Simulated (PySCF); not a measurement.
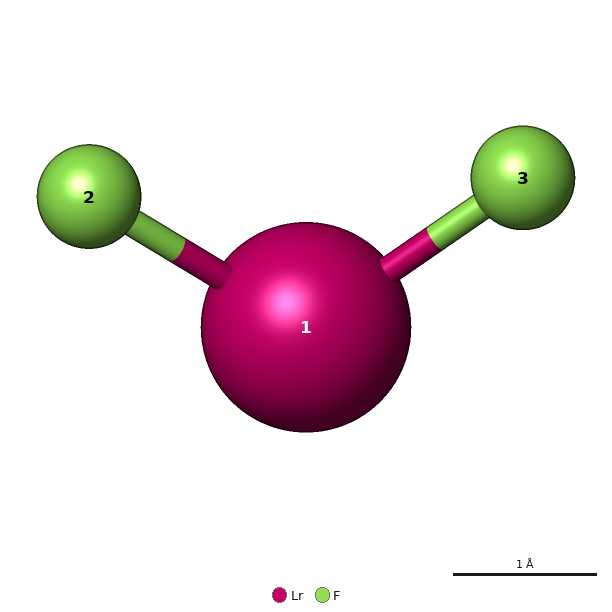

Numbered structure. State: charge +1, singlet. Computed geometry: PBE0/RSC97/def2-SVP with core potentials optimisation.

Which atoms are bonded, and how long are the bonds?

```tsv
bond	length (Å)
Lr1–F2	1.925
Lr1–F3	1.925
```

The search tried a few shapes and spins; others may lie lower.

Cost: the calculation behind this (3 atoms in its input) took 37 s of wall time on 4 threads (processor not recorded).
